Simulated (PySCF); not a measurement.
**Single-point calculation of SiH$_{3}$ (charge −1)**

The run: single-point calculation of SiH$_{3}$, charge −1, SMILES [SiH3-]. Method and program: M06-2X/def2-TZVPPD, RKS (PySCF 2.14.0).

The geometry was optimised with PBE0-D4/def2-TZVPD.

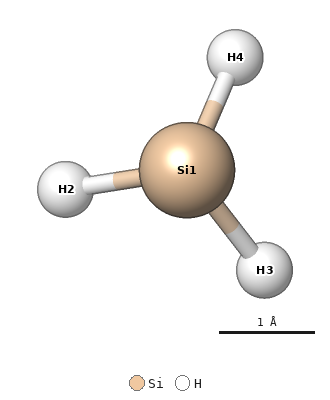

Fig. 1: The input geometry (ball-and-stick view, seen on its broad side; atoms are numbered from 1 in the order of the input).

Input (calc.py)
```python
from pyscf import gto, dft

molecule = gto.Mole()
molecule.atom = [
    ('Si', (0.518944, -0.053708, -0.309116)),
    ('H', (0.385895, 0.593973, 1.087990)),
    ('H', (-0.303755, -1.305183, 0.072155)),
    ('H', (-0.695895, 0.700872, -0.895038)),
]
molecule.max_memory = 1860
molecule.basis = 'def2-tzvppd'
molecule.charge = -1
molecule.spin = 0
molecule.verbose = 3
molecule.build()

myscf = dft.RKS(molecule, xc='m06-2x')
myscf.conv_tol = 1e-10
myscf.grids.level = 5
myscf.kernel()
if not myscf.converged:
    myscf = myscf.newton().run(myscf.mo_coeff, myscf.mo_occ)

energy = myscf.e_tot
print(f'total energy: {energy:.8f} hartree')
```

Machine: 1 thread of INTEL XEON PLATINUM @ 2.10GHz (Emerald Rapids), 24 GiB of memory available, shared host.

Command:
```bash
OMP_NUM_THREADS=1 python calc.py
```

Log
```
converged SCF energy = -291.250552399777
total energy: -291.25055240 hartree
```

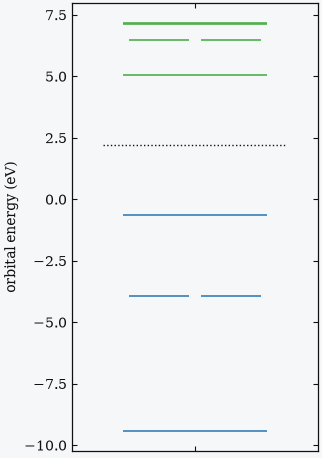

Fig. 2: Orbital energies near the frontier; the dotted line parts filled from empty levels, and levels within 0.02 eV of each other stand side by side. Highest filled −0.63 eV, lowest empty 5.07 eV, 5.70 eV apart.

Summary

- outcome: converged
- total energy: −291.250552 hartree
- basis functions: 99
- HOMO: −0.63 eV
- LUMO: 5.07 eV
- wall time: 12 s
- peak memory: 0.51 GiB

Notes

Further notes kept with the run: dipole of an ion depends on the origin.
